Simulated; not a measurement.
# Lattice vibrations of SiCl along high-symmetry lines

A single layer of SiCl with a hexagonal cell, 4.9 Å from its lowest to its highest nuclei, with a = 3.902 Å in the plane. The plot shows phonons computed with PBEsol by linear response on a 3 × 3 × 1 mesh of wavevectors (a plane-wave cutoff of 420 eV and 9 × 9 × 1 k-points). The density of states beside it is slightly smoothed.

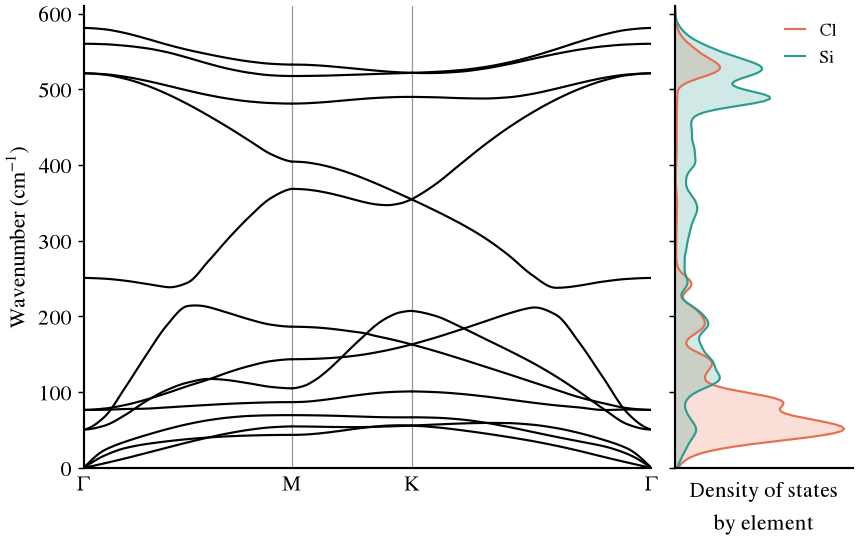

With four atoms in the primitive cell there are 12 branches, three of them acoustic. The highest frequency on these lines is 581 cm⁻¹, at Γ. In the lowest 30 % of the frequency range Cl has 75 % of the density of states, in the highest quarter Si has 79 %. The density of states peaks near 52.0 cm⁻¹; half of all modes lie below 170 cm⁻¹. The long-range electric field of polar modes is left out.

Measured cost: 5.7 min on 4 threads of Arm Neoverse V1, shared host (DFPT phonons, PBEsol, SiCl, 4 atoms, k-mesh 9×9×1, cutoff 420 eV, q-mesh 3×3×1).
